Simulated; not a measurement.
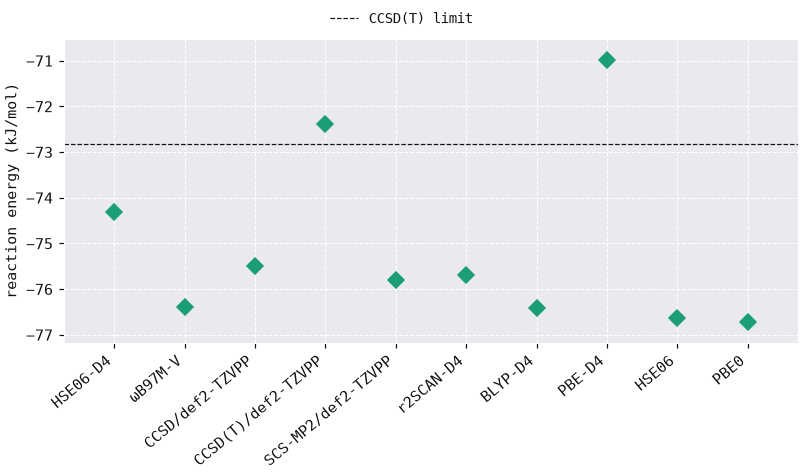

Electronic reaction energy of CH₇B₂N (BCBN) + NH₃ (N) → BN₂H₅ (NBN) + CH₅B (BC) (SMILES in brackets) at several levels (functionals in def2-TZVPP unless a basis is named), isolated molecules at PBE0-D4 triple-zeta geometries, minima by their frequencies, no zero-point or thermal terms. The line is frozen-core CCSD(T) at the basis limit (MP2 extrapolated from triple and quadruple zeta, plus CCSD(T) less MP2 in a smaller set). No dispersion term is added to HSE06 and PBE0. The distance of CCSD/def2-TZVPP, CCSD(T)/def2-TZVPP and SCS-MP2/def2-TZVPP to the limit includes basis error.

What do zero-point energy and temperature add?

Zero-point change −0.8 kJ/mol; at 298.15 K and 1 bar the CCSD(T) limit plus thermal terms gives an enthalpy of reaction of −74.8 and a free energy of −75.8 kJ/mol (harmonic PBE0-D4 modes, ideal gas).

What range do the values span, the line included?

From −76.7 kJ/mol (PBE0) to −71.0 kJ/mol (PBE-D4).

Caveats: one conformer of each flexible molecule.
